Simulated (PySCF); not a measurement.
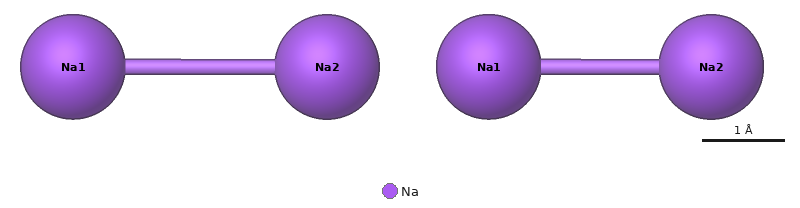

Two geometries of Na₂, drawn at one scale. One is the start of a relaxation, the other its converged end. The picture is a ball-and-stick view, seen at a tilt.

Theory: PBE0-D3(BJ)/def2-SVP geometry optimisation, gas phase (PySCF 2.14.0, density-fitted response routines). 

Which geometry has the lower energy?

Answer. The left one is the relaxed one. The start comes from GFN2-xTB. The largest moves after the best rigid fit, 0.19 Å, are those of Na1 and Na2. Among the contacts that change: Na1–Na2 2.737 → 3.126 Å. The energy falls by 0.102 eV in 4 geometry steps. Largest force component: 0.58 eV/Å at the start, 0.0013 eV/Å at the end. The run took about 1 core-seconds on a shared host.
